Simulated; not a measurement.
# SiC/Be2C/TaN: a contact from a semiconductor to a metal, part 2 of 6

Is SiC/Be2C/TaN a contact for electrons or for holes? The semiconductor is SiC zinc blende(111), undoped, with its far face capped by hydrogen, and the metal is TaN rock salt(111), with Be2C fluorite(111) between them (whole trilayers). After relaxation the nearest pair at the metal is Ta–Be at 2.67 Å, at a slant. The common net has a side of 3.097 Å, which strains the semiconductor by +0.0 %, the layer between by +1.1 % and the metal by -0.9 %, against typed lattice constants near PBE's. The first steps treat the bulk crystals alone.

PBE DFT, plane waves, PAW files (the session's first sound run).

So far. Step 2 (Layer spacing of the electrode, electrode SiC zinc …): Little changed from the start: no atom moved by 0.005 Å and no cell edge by 0.1 %.

## (3) Layer spacing of the electrode, electrode TaN rock salt(111)

System of this step: TaN. Symmetry: R-3m, No. 166, trigonal system. The conventional cell has a = 3.097 Å, b = 3.097 Å, c = 7.704 Å, α = 90.00°, β = 90.00°, γ = 120.00°. Ta has 6 N at 2.20 Å nearest. Nearest to N lie 6 Ta at 2.20 Å. Farther neighbours and most contacts between anions are not listed.

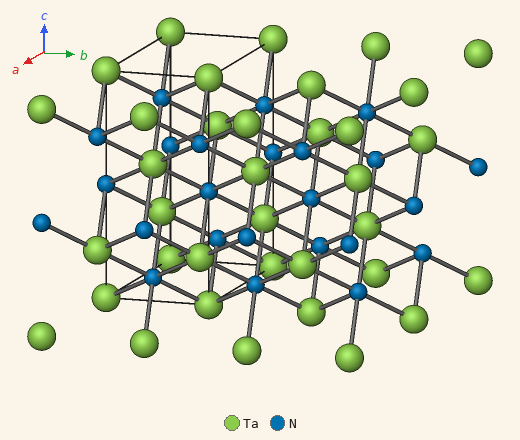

The cell of this step (tantalum green, nitrogen blue). Bonds to atoms that aren't drawn are left out. 2×3×1 cells are drawn. Some periodic images of atoms are drawn too.

The electrode is held to the junction's net and relaxed along the normal; its spacing is used for the ideal lead layers.

input.yaml reads:

```yaml
crystal:
  lattice:
    - [3.097, 0.0, 0.0]
    - [-1.5485, 2.6820806755, 0.0]
    - [0.0, 0.0, 7.7043809547]
  atoms:
    - { symbol: Ta, position: [0.0, 0.0, 0.0] }
    - { symbol: "N", position: [0.3333333333, 0.6666666667, 0.1666666667] }
    - { symbol: Ta, position: [0.6666666667, 0.3333333333, 0.3333333333] }
    - { symbol: "N", position: [0.0, 0.0, 0.5] }
    - { symbol: Ta, position: [0.3333333333, 0.6666666667, 0.6666666667] }
    - { symbol: "N", position: [0.6666666667, 0.3333333333, 0.8333333333] }
kpoints:
  mp_grid: { grid: [12, 12, 4] }
scf:
  occupations: { method: fermi_dirac, width: 0.1 }
  max_iter: 150
hamiltonian:
  xc: pbe
relax:
  f_tol: 0.01
  max_steps: 40
  cell: { fix: [a, b, angles] }
```

Launch:

```console
$ dft run input.yaml --threads 4 --pin off --max-ram 16384MiB --backend cpu --events-out ev --progress --plain --runs-dir out
```

Numbers of over 12 decimals in the logs are rounded to 6 here.

Log:

```text
[...]
Crystal: 6 atoms, lattice volume = 63.996 Å³
Basis set: ecut = 420 eV, 1225 PW (Γ), exchange–correlation on 48×48×108 points (8 copies of the dense FFT grid, shifted against one another)
Bands: 33, of which v1, the nominal top of the filled ones, is band 27 counted from 1 (26 counted from 0)
Symmetry: 36 space group operations
[...]
k-points: 69 of 576
[...]
SCF iter   1: F=—  HF=-30953.782559 eV  |F-HF|=—  |Δ(HF+E_count)|=         —  Δρ=1.88e-3  dr2=1.28e-3  ethr=1.77e-3  ⟨swp⟩=5.4  Hψ=20097  notcnv=0  defer=14
automatic band count: the SCF goes on with 39 bands, as 33 were too few: the levels above may hold too much charge
[...]
SCF iter   2: F=—  HF=-30953.782497 eV  |F-HF|=—  |Δ(HF+E_count)|=   6.17e-5  Δρ=9.86e-4  dr2=2.60e-4  ethr=2.36e-6  ⟨swp⟩=2.0  Hψ=5083  notcnv=0  defer=14
[...]
SCF iter   6: F=-30953.782885 eV  HF=-30953.782885 eV  |F-HF|=6.55e-11  |Δ(HF+E_count)|=   8.76e-9  Δρ=1.17e-6  dr2=4.10e-10  ethr=2.31e-11  ⟨swp⟩=2.0  Hψ=7812  notcnv=0
SCF 1 converged in 6 iterations: F = -30953.782885 eV  dr2 = 4.10e-10
[...]
relax step   1: F+E_penalty+E_count = -30953.78288458 eV  Δ(F+E_penalty+E_count) = +0.000e0 eV  max|allowed force component| = 9.557e-27 eV/Å  Δτ_max = 0.0000 Å  P = +3.467 GPa  Ω = 63.996 Å³  fix = [a, b, alpha, beta, gamma]  reactions: a +4.412, b +4.412 GPa  (6 SCF iters, dr2 threshold 1.00e-7 eV, accepted)
Crystal: 6 atoms, lattice volume = 64.304 Å³
Basis set: ecut = 420 eV, 1249 PW (Γ), exchange–correlation on 48×48×108 points (8 copies of the dense FFT grid, shifted against one another)
Bands: 39, of which v1, the nominal top of the filled ones, is band 27 counted from 1 (26 counted from 0)
[...]
SCF iter   6: F=-30953.783005 eV  HF=-30953.783005 eV  |F-HF|=2.55e-11  |Δ(HF+E_count)|=  3.86e-10  Δρ=3.17e-7  dr2=4.88e-11  ethr=9.68e-12  ⟨swp⟩=1.2  Hψ=6852  notcnv=0
SCF 2 converged in 6 iterations: F = -30953.783005 eV  dr2 = 4.88e-11
relax step   2: F+E_penalty+E_count = -30953.78300491 eV  Δ(F+E_penalty+E_count) = -1.203e-4 eV  max|allowed force component| = 5.550e-26 eV/Å  Δτ_max = 0.0000 Å  P = +1.822 GPa  Ω = 64.304 Å³  energy of the carried Pulay correction = -9.626e-4 eV  fix = [a, b, alpha, beta, gamma]  reactions: a +2.953, b +2.953 GPa  (6 SCF iters, dr2 threshold 6.00e-7 eV, accepted)
Crystal: 6 atoms, lattice volume = 64.237 Å³
[...]
SCF iter   6: F=-30953.783308 eV  HF=-30953.783308 eV  |F-HF|=7.28e-12  |Δ(HF+E_count)|=  1.46e-11  Δρ=6.49e-8  dr2=1.71e-12  ethr=1.00e-12  ⟨swp⟩=1.0  Hψ=5909  notcnv=0
SCF 3 converged in 6 iterations: F = -30953.783308 eV  dr2 = 1.71e-12
relax step   3: F+E_penalty+E_count = -30953.78330826 eV  Δ(F+E_penalty+E_count) = -3.034e-4 eV  max|allowed force component| = 6.809e-27 eV/Å  Δτ_max = 0.0000 Å  P = +2.177 GPa  Ω = 64.237 Å³  energy of the carried Pulay correction = -7.531e-4 eV  fix = [a, b, alpha, beta, gamma]  reactions: a +3.269, b +3.269 GPa  (6 SCF iters, dr2 threshold 4.84e-7 eV, accepted)
[...]
SCF iter   8: F=-30953.784062 eV  HF=-30953.784062 eV  |F-HF|=7.28e-12  |Δ(HF+E_count)|=  3.64e-12  Δρ=2.20e-10  dr2=1.67e-17  ethr=1.00e-12  ⟨swp⟩=1.2  Hψ=5675  notcnv=0
SCF 4 converged in 8 iterations: F = -30953.784062 eV  dr2 = 1.67e-17
relax step   4: F+E_penalty+E_count = -30953.78406187 eV  Δ(F+E_penalty+E_count) = -7.536e-4 eV  max|allowed force component| = 5.958e-28 eV/Å  Δτ_max = 0.0000 Å  P = +2.196 GPa  Ω = 64.237 Å³  fix = [a, b, alpha, beta, gamma]  reactions: a +3.280, b +3.280 GPa  stress off target by 2.81e-2 GPa on what of the cell is left free  SCF on the basis re-selected at this cell (its energy is not comparable with the rows above)  (8 SCF iters)
basis re-selected at this cell: Δ(F+E_penalty+E_count) = -7.536e-4 eV, ΔP = +0.019 GPa vs the last step (what re-selecting the basis moved, of the pressure what is left beyond the Pulay correction that the steps carried, after the strain that the cell walked since its last selection, with what the two solves' SCF thresholds leave and, on support functions, any second-order correction that the steps lacked; it is no m [...]
SCF converged after 8 iterations
Free energy (F): -30953.784062 eV
[...]
Internal energy: -30953.700516 eV  (E = F + TS)
E sigma→0 (E₀):  -30953.742289 eV
Entropy (-TS):   -0.083546 eV (-13.924 meV/atom)
Fermi energy:    21.525876 eV
[...]
--- Stress (GPa, compression-positive) ---
        3.279870       0.000000       0.000000
        0.000000       3.279870       0.000000
        0.000000       0.000000       0.028076
  P = ⅓ Tr σ = 2.1959 GPa (21.959 kbar)
--- Relaxed structure (3 steps of the walk, 3 accepted, 1 SCFs on fresh bases) ---
[...]
cell:  # Å, volume = 64.2370 Å³
    - [3.097000, 0, 0]
    - [-1.548500, 2.682081, 0]
    - [0, 0, 7.733429]
  atoms:
    - { symbol: Ta, position: [0, 0, 0] }
    - { symbol: N, position: [0.333333, 0.666667, 0.166667] }
    - { symbol: Ta, position: [0.666667, 0.333333, 0.333333] }
    - { symbol: N, position: [0, 0, 0.500000] }
    - { symbol: Ta, position: [0.333333, 0.666667, 0.666667] }
    - { symbol: N, position: [0.666667, 0.333333, 0.833333] }
```

Wall time 6.8 s (4 threads of Arm Neoverse V2, shared host); peak memory 0.45 GiB; 26 s of CPU time.

Relaxation path:

| step | energy less that of the first step (eV) | largest force component (eV/Å) | pressure (GPa) | volume (Å³) |
| --- | --- | --- | --- | --- |
| 1 | 0.0000 | 0.0000 | 3.47 | 64.00 |
| 2 | -0.0001 | 0.0000 | 1.82 | 64.30 |
| 3 | -0.0004 | 0.0000 | 2.18 | 64.24 |
| 4* | -0.0012 | 0.0000 | 2.20 | 64.24 |

Relaxation steps marked * repeat the geometry before them on a plane-wave basis chosen anew for their cell, so energy and pressure can jump there.

Forces are held to the 36 operations that the run works with; a distortion that breaks them can't arise in this run.

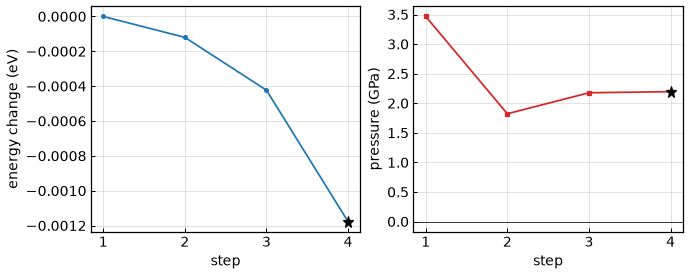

Energy and pressure along the relaxation. Stars mark steps on a basis chosen anew.

| conventional cell, symmetrised | before | after | change |
| --- | --- | --- | --- |
| a (Å) | 3.097 | 3.097 | -0.0 % |
| b (Å) | 3.097 | 3.097 | -0.0 % |
| c (Å) | 7.704 | 7.733 | +0.4 % |
| volume (Å³/atom) | 10.67 | 10.71 | +0.4 % |

Final coordinates:

```cif
data_structure
_symmetry_space_group_name_H-M 'P 1'
_symmetry_Int_Tables_number 1
_cell_length_a 3.0970
_cell_length_b 3.0970
_cell_length_c 7.7334
_cell_angle_alpha 90.000
_cell_angle_beta 90.000
_cell_angle_gamma 120.000
_cell_volume 64.24
loop_
_atom_site_label
_atom_site_type_symbol
_atom_site_fract_x
_atom_site_fract_y
_atom_site_fract_z
_atom_site_occupancy
Ta1 Ta 0.00000 0.00000 0.00000 1
N2 N 0.33333 0.66667 0.16667 1
Ta3 Ta 0.66667 0.33333 0.33333 1
N4 N 0.00000 0.00000 0.50000 1
Ta5 Ta 0.33333 0.66667 0.66667 1
N6 N 0.66667 0.33333 0.83333 1
```

Numbers from this step:

- free energy: -30953.7841 eV
- Fermi energy: 21.53 eV
- pressure: 2.196 GPa

[end of part 2 of 6]

[Logs are printed without paths, hosts, clocks, repeated set-up lines and the standing remarks that a program may print on its own settings, such as how far it seeks lower states.]

[Hosts, paths, dates, database ids (printed as entryN), source tags and the programs' standing remarks are cut or masked in the printed files.]
